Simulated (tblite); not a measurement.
C₇H₁₅PSi: geometry relaxation

- system: C₇H₁₅PSi
- method: GFN2-xTB geometry optimisation, gas phase (tblite 0.8.0)

It belongs to a series of runs on one base structure; here: constitutional isomer.

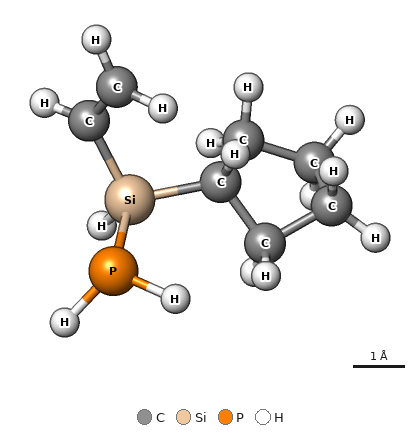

The input geometry (ball-and-stick view, seen at a tilt). Bond lengths as drawn: C–C 1.34 to 1.53 Å, C–H 1.08 to 1.12 Å, C–Si 1.84 Å, H–P 1.44 to 1.45 Å, H–Si 1.46 Å and P–Si 2.22 Å.

## Input
```
{"job": {"kind": "relax", "xc": "GFN2-xTB", "basis": "xTB"}, "charge": 0, "multiplicity": 1}
C      2.520800    -1.437100     1.012700
C      2.533000    -1.062800    -0.276800
Si     1.423400     0.325400    -0.766800
P      2.259500     2.132200     0.209500
C     -0.200100    -0.009700     0.034400
C     -1.008100    -1.115100    -0.591500
C     -2.471500    -0.761300    -0.393300
C     -2.366900     0.388000     0.607600
C     -1.187100     1.138500    -0.017700
H      1.831100    -0.895200     1.689800
H      3.140100    -2.252100     1.397800
H      3.169100    -1.546300    -0.996200
H      1.366100     0.489100    -2.212000
H      2.905700     3.027500    -0.720700
H      1.299900     2.815800     1.055500
H     -0.026700    -0.296500     1.107600
H     -0.846300    -2.038400     0.012100
H     -0.784200    -1.299600    -1.645600
H     -2.904300    -0.356800    -1.335200
H     -3.063600    -1.601400     0.021100
H     -3.276300     0.981500     0.710000
H     -1.981800    -0.046100     1.531700
H     -1.437700     1.444600    -1.038300
H     -0.905700     1.995800     0.611900
```

The first line tells a small driver script what to run in tblite; the rest is the geometry in Å.

Hardware: 1 CPU thread, shared host.

Launch command:
```bash
OMP_NUM_THREADS=1 python <driver script> task.json out
```

## The program's output
```
step      E/eV     max force
  0    -729.04911    2.045
  1    -729.32412    1.567
  2    -729.59731    1.451
  3    -729.84023    1.677
  4    -730.02301    0.779
  5    -730.08217    0.413
  6    -730.10925    0.336
  7    -730.12598    0.353
  8    -730.14644    0.280
  9    -730.16268    0.292
 10    -730.17857    0.290
 11    -730.19425    0.264
 12    -730.21191    0.274
 13    -730.23036    0.288
 14    -730.24555    0.248
 15    -730.25599    0.266
 16    -730.26451    0.232
 17    -730.27180    0.168
 18    -730.27819    0.174
 19    -730.28420    0.211
 20    -730.29041    0.237
 21    -730.29776    0.247
 22    -730.30660    0.266
 23    -730.31551    0.242
 24    -730.32288    0.197
 25    -730.32876    0.229
 26    -730.33345    0.182
 27    -730.33748    0.130
 28    -730.34171    0.125
 29    -730.34642    0.149
 30    -730.35091    0.143
 31    -730.35435    0.123
 32    -730.35697    0.112
 33    -730.35972    0.121
 34    -730.36301    0.114
 35    -730.36628    0.121
 36    -730.36872    0.099
 37    -730.37041    0.127
 38    -730.37182    0.112
 39    -730.37301    0.065
 40    -730.37400    0.059
 41    -730.37479    0.086
 42    -730.37540    0.092
 43    -730.37588    0.068
 44    -730.37634    0.050
 45    -730.37690    0.060
 46    -730.37746    0.085
 47    -730.37816    0.086
 48    -730.37893    0.058
 49    -730.37968    0.054
 50    -730.38042    0.065
 51    -730.38126    0.083
 52    -730.38228    0.078
 53    -730.38345    0.064
 54    -730.38460    0.071
 55    -730.38571    0.090
 56    -730.38697    0.107
 57    -730.38860    0.089
 58    -730.39056    0.082
 59    -730.39265    0.082
 60    -730.39478    0.123
 61    -730.39724    0.145
 62    -730.39992    0.156
 63    -730.39965    0.205
 64    -730.40540    0.133
 65    -730.40808    0.105
 66    -730.41155    0.169
 67    -730.41489    0.098
 68    -730.41807    0.148
 69    -730.42090    0.102
 70    -730.42268    0.134
 71    -730.42521    0.106
 72    -730.42787    0.104
 73    -730.42930    0.106
 74    -730.43060    0.068
 75    -730.43163    0.081
 76    -730.43217    0.054
 77    -730.43273    0.041
 78    -730.43331    0.056
 79    -730.43366    0.059
 80    -730.43405    0.042
 81    -730.43437    0.037
 82    -730.43476    0.037
 83    -730.43519    0.063
 84    -730.43565    0.064
 85    -730.43606    0.038
 86    -730.43629    0.059
 87    -730.43647    0.053
 88    -730.43666    0.038
 89    -730.43694    0.023
 90    -730.43713    0.028
 91    -730.43737    0.031
 92    -730.43758    0.029
 93    -730.43779    0.029
 94    -730.43802    0.032
 95    -730.43827    0.026
 96    -730.43848    0.031
 97    -730.43862    0.048
 98    -730.43874    0.061
 99    -730.43900    0.032
100    -730.43938    0.022
101    -730.43964    0.028
102    -730.43983    0.025
103    -730.44000    0.033
104    -730.44023    0.040
105    -730.44051    0.035
106    -730.44080    0.037
107    -730.44108    0.050
108    -730.44142    0.065
109    -730.44187    0.063
110    -730.44237    0.084
111    -730.44292    0.066
112    -730.44350    0.055
113    -730.44417    0.046
114    -730.44455    0.058
115    -730.44526    0.084
116    -730.44604    0.063
117    -730.44664    0.056
118    -730.44740    0.051
119    -730.44793    0.076
120    -730.44851    0.046
121    -730.44904    0.045
122    -730.44974    0.041
123    -730.45028    0.045
124    -730.45073    0.048
125    -730.45116    0.046
126    -730.45169    0.045
127    -730.45214    0.048
128    -730.45248    0.051
129    -730.45283    0.038
130    -730.45325    0.053
131    -730.45355    0.065
132    -730.45397    0.052
133    -730.45437    0.043
134    -730.45487    0.041
135    -730.45556    0.063
136    -730.45613    0.066
137    -730.45668    0.085
138    -730.45709    0.052
139    -730.45759    0.046
140    -730.45800    0.061
141    -730.45880    0.085
142    -730.45975    0.109
143    -730.46076    0.095
144    -730.46161    0.080
145    -730.46221    0.110
146    -730.46304    0.120
147    -730.46401    0.070
148    -730.46522    0.083
149    -730.46591    0.069
150    -730.46721    0.078
151    -730.46835    0.062
152    -730.46926    0.045
153    -730.46963    0.094
154    -730.46996    0.048
155    -730.47023    0.044
156    -730.47071    0.044
157    -730.47106    0.049
158    -730.47158    0.049
159    -730.47197    0.043
160    -730.47236    0.061
161    -730.47272    0.070
162    -730.47314    0.070
163    -730.47360    0.065
164    -730.47416    0.078
165    -730.47489    0.100
166    -730.47579    0.116
167    -730.47682    0.096
168    -730.47774    0.087
169    -730.47859    0.057
170    -730.47909    0.028
171    -730.47946    0.032
172    -730.47968    0.032
173    -730.47994    0.035
174    -730.48008    0.071
175    -730.48018    0.029
176    -730.48026    0.029
177    -730.48036    0.024
178    -730.48043    0.031
179    -730.48054    0.030
180    -730.48062    0.024
181    -730.48067    0.019
182    -730.48071    0.014
183    -730.48076    0.013
184    -730.48082    0.015
185    -730.48088    0.017
186    -730.48097    0.024
187    -730.48107    0.025
188    -730.48117    0.024
189    -730.48127    0.020
190    -730.48137    0.021
191    -730.48148    0.022
192    -730.48157    0.024
193    -730.48164    0.018
194    -730.48168    0.013
195    -730.48170    0.011
196    -730.48172    0.012
197    -730.48174    0.009
```

## Trajectory as extended XYZ (Å, eV, eV/Å), 4 of the 198 frames kept, from step=0 to step=197
```
24
Properties=species:S:1:pos:R:3:forces:R:3 step=0 energy=-729.04911
C     2.5208   -1.4371    1.0127   -0.1300   0.2060  -0.6140
C     2.5330   -1.0628   -0.2768    0.3810  -0.7660   1.3320
Si    1.4234    0.3254   -0.7668    0.4490   1.2060  -0.9700
P     2.2595    2.1322    0.2095    1.1900   0.4070   1.1950
C    -0.2001   -0.0097    0.0344   -0.2260   0.2860   0.4780
C    -1.0081   -1.1151   -0.5915   -0.0890  -2.0140   0.3410
C    -2.4715   -0.7613   -0.3933   -0.9520   0.3740  -0.0070
C    -2.3669    0.3880    0.6076   -0.1030   0.1810  -0.6540
C    -1.1871    1.1385   -0.0177   -0.4510   0.3110   1.2730
H     1.8311   -0.8952    1.6898    0.8570  -0.6870  -0.2430
H     3.1401   -2.2521    1.3978   -0.3670   0.4590  -0.0220
H     3.1691   -1.5463   -0.9962    0.1570  -0.1540   0.0230
H     1.3661    0.4891   -2.2120   -0.1060  -0.0480  -0.3050
H     2.9057    3.0275   -0.7207   -1.3070  -0.3690   0.6320
H     1.2999    2.8158    1.0555    0.5500  -0.1180  -1.4810
H    -0.0267   -0.2965    1.1076   -0.0950   0.5090  -0.7890
H    -0.8463   -2.0384    0.0121    0.2860   0.2170  -0.8130
H    -0.7842   -1.2996   -1.6456    0.1050  -0.0630   0.2380
H    -2.9043   -0.3568   -1.3352   -0.0270  -0.5530   0.5720
H    -3.0636   -1.6014    0.0211    0.1580   0.4440  -0.5600
H    -3.2763    0.9815    0.7100    0.0710  -0.1860   0.2140
H    -1.9818   -0.0461    1.5317   -0.7020   0.3780   0.3140
H    -1.4377    1.4446   -1.0383    0.2780   0.0690   0.2610
H    -0.9057    1.9958    0.6119    0.0750  -0.0880  -0.4150
24
Properties=species:S:1:pos:R:3:forces:R:3 step=66 energy=-730.41155
C     2.9138   -1.5575    0.9082    0.0170   0.0090  -0.0120
C     2.6025   -1.0734   -0.2843    0.0260   0.0430   0.0130
Si    1.4291    0.3914   -0.5192    0.0150  -0.0810  -0.0670
P     2.2976    2.1509    0.5847   -0.0110   0.1460  -0.0850
C    -0.2950   -0.0015    0.1935    0.0140   0.0150   0.0190
C    -1.0422   -1.1267   -0.5272    0.0150  -0.0100  -0.0020
C    -2.5415   -0.8366   -0.3102    0.0300  -0.0370  -0.0090
C    -2.6128    0.5187    0.4107   -0.0060  -0.0270  -0.0460
C    -1.2690    1.1692    0.1035    0.0110   0.0230   0.0090
H     2.4907   -1.1414    1.8097    0.0230  -0.0080  -0.0050
H     3.6046   -2.3759    1.0478   -0.0320  -0.0030  -0.0130
H     3.0581   -1.5144   -1.1628   -0.0360   0.0140   0.0360
H     1.2935    0.6780   -1.9616   -0.0170  -0.0430  -0.0210
H     3.0695    2.5623   -0.4962   -0.0380  -0.0320   0.1400
H     1.2760    3.0335    0.2530    0.0980  -0.0940   0.0100
H    -0.2138   -0.2776    1.2494    0.0710   0.0190   0.0190
H    -0.7427   -2.1008   -0.1441   -0.0360  -0.0250   0.0130
H    -0.8090   -1.1126   -1.5915   -0.0110   0.0090  -0.0340
H    -3.0509   -0.7805   -1.2721   -0.0260   0.0080   0.0090
H    -3.0213   -1.6242    0.2692   -0.0080   0.0170   0.0350
H    -3.4566    1.1156    0.0695   -0.0240   0.0290  -0.0040
H    -2.7100    0.3830    1.4891   -0.0050  -0.0610  -0.0150
H    -1.2693    1.5734   -0.9102   -0.0310   0.0350  -0.0120
H    -1.0127    1.9670    0.7986   -0.0400   0.0560   0.0220
24
Properties=species:S:1:pos:R:3:forces:R:3 step=131 energy=-730.45355
C     3.0538   -1.3919    0.8570   -0.0030   0.0310  -0.0160
C     2.4587   -1.0859   -0.2853    0.0190  -0.0100   0.0240
Si    1.3844    0.4507   -0.5113   -0.0010  -0.0190  -0.0240
P     2.2296    2.1044    0.7574    0.0000   0.0090  -0.0030
C    -0.3525    0.0489    0.1594    0.0000   0.0120   0.0020
C    -1.0526   -1.0873   -0.5875    0.0020  -0.0080   0.0110
C    -2.5501   -0.9172   -0.2776    0.0020  -0.0050  -0.0010
C    -2.6953    0.4736    0.3639    0.0050   0.0070   0.0000
C    -1.3719    1.1820    0.0764   -0.0030   0.0080  -0.0050
H     2.9839   -0.7417    1.7186    0.0170  -0.0250  -0.0570
H     3.6379   -2.2902    0.9873    0.0130   0.0030   0.0210
H     2.5546   -1.7631   -1.1247    0.0120  -0.0040   0.0190
H     1.3137    0.7761   -1.9511   -0.0010   0.0000   0.0200
H     3.4486    2.1265    0.1029   -0.0110   0.0060   0.0090
H     1.7213    3.1221   -0.0298    0.0090  -0.0010   0.0260
H    -0.2621   -0.2363    1.2141   -0.0030  -0.0090  -0.0100
H    -0.6730   -2.0608   -0.2800   -0.0050  -0.0030  -0.0140
H    -0.8798   -0.9872   -1.6601   -0.0040  -0.0020   0.0070
H    -3.1406   -0.9907   -1.1897   -0.0170  -0.0030  -0.0130
H    -2.8988   -1.6921    0.4043   -0.0110  -0.0050  -0.0010
H    -3.5500    1.0210   -0.0310   -0.0100   0.0000   0.0080
H    -2.8267    0.3704    1.4415   -0.0090   0.0330   0.0150
H    -1.3849    1.6037   -0.9307    0.0070  -0.0030  -0.0030
H    -1.1598    1.9847    0.7836   -0.0090  -0.0100  -0.0130
24
Properties=species:S:1:pos:R:3:forces:R:3 step=197 energy=-730.48174
C     3.4364   -1.2847    0.6798   -0.0010   0.0020   0.0010
C     2.4423   -1.1988   -0.1886    0.0040  -0.0060  -0.0060
Si    1.3693    0.3407   -0.3959    0.0020   0.0000   0.0090
P     2.2038    1.9290    0.9613    0.0030   0.0000   0.0000
C    -0.4139   -0.0082    0.1779   -0.0030  -0.0010   0.0020
C    -1.1455   -1.0827   -0.6225   -0.0060  -0.0020   0.0000
C    -2.6209   -0.8974   -0.2436    0.0000  -0.0010  -0.0050
C    -2.7570    0.5707    0.2072    0.0020  -0.0030  -0.0010
C    -1.3613    1.1839    0.0478    0.0020   0.0010   0.0000
H     3.6913   -0.4502    1.3179    0.0000   0.0000  -0.0020
H     4.0379   -2.1728    0.8023   -0.0020   0.0010  -0.0020
H     2.2149   -2.0554   -0.8107    0.0010   0.0030   0.0030
H     1.3524    0.7211   -1.8239    0.0020   0.0010  -0.0040
H     3.3407    2.1357    0.2025    0.0040   0.0040   0.0010
H     1.5371    2.9750    0.3522    0.0000  -0.0030  -0.0020
H    -0.4005   -0.3161    1.2295   -0.0010   0.0020   0.0040
H    -0.7832   -2.0852   -0.3996   -0.0020   0.0020  -0.0020
H    -1.0081   -0.9027   -1.6901    0.0000  -0.0020   0.0040
H    -3.2769   -1.1247   -1.0832   -0.0010   0.0020   0.0020
H    -2.8860   -1.5688    0.5737    0.0020   0.0040  -0.0060
H    -3.4984    1.1090   -0.3822    0.0000  -0.0020  -0.0010
H    -3.0674    0.6164    1.2513   -0.0030   0.0010   0.0030
H    -1.2595    1.6284   -0.9445   -0.0040  -0.0010  -0.0010
H    -1.1590    1.9573    0.7889   -0.0010  -0.0010   0.0020
```

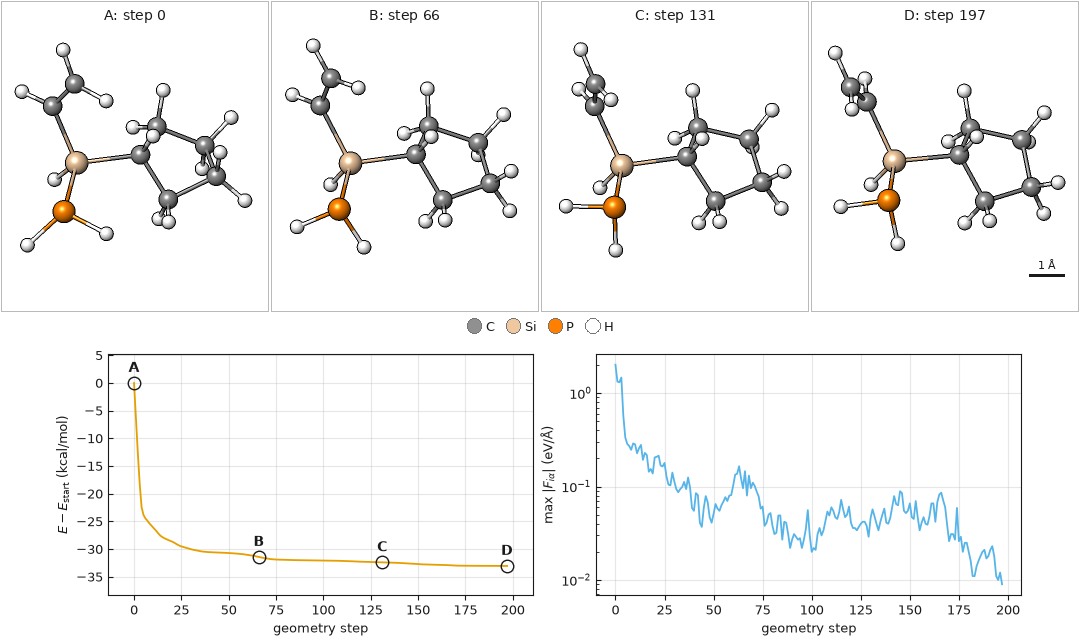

Frames of the relaxation (ball-and-stick view, seen at a tilt) above the curves, on which the letters mark them (steps are counted from 0).

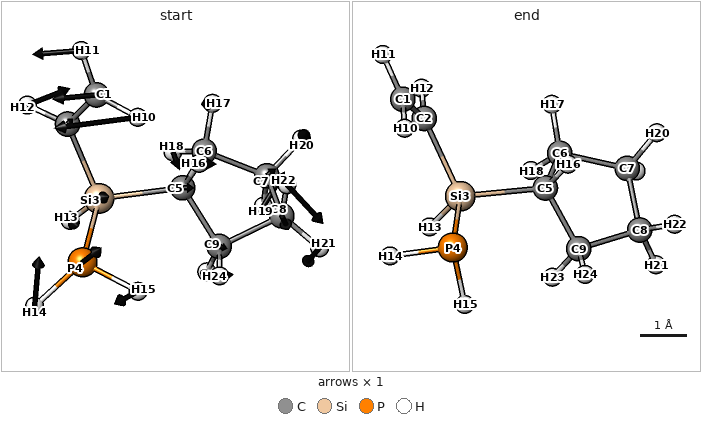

Before (left) and after (right) the relaxation, at one scale (ball-and-stick view, seen at a tilt). The black arrows give the displacements, at true length. The energy falls by 33.0 kcal/mol in 197 geometry steps. The largest force component goes from 2 to 0.009 eV/Å. H10 moves most after the best rigid fit: 1.96 Å. By element the largest moves are H 1.96 Å, C 0.99 Å, P 0.77 Å, Si 0.38 Å. Distances before and after: P4–H15 1.450 → 1.382 Å, Si3–C5 1.841 → 1.905 Å, P4–H14 1.444 → 1.382 Å, C2–Si3 1.843 → 1.888 Å. Among the angles that change: H14–P4–H15 112.3° → 92.4°, Si3–P4–H14 113.0° → 94.6°, H21–C8–H22 115.5° → 107.7°. (Atoms are counted from 1 in the order of the input.)

## Results in brief

- outcome: converged
- total energy: −730.4817 eV
- wall time: 7.9 s
- peak memory: 0.18 GiB

Hardware used: one thread of Intel Xeon at 2.5 GHz. The machine was shared with other jobs.
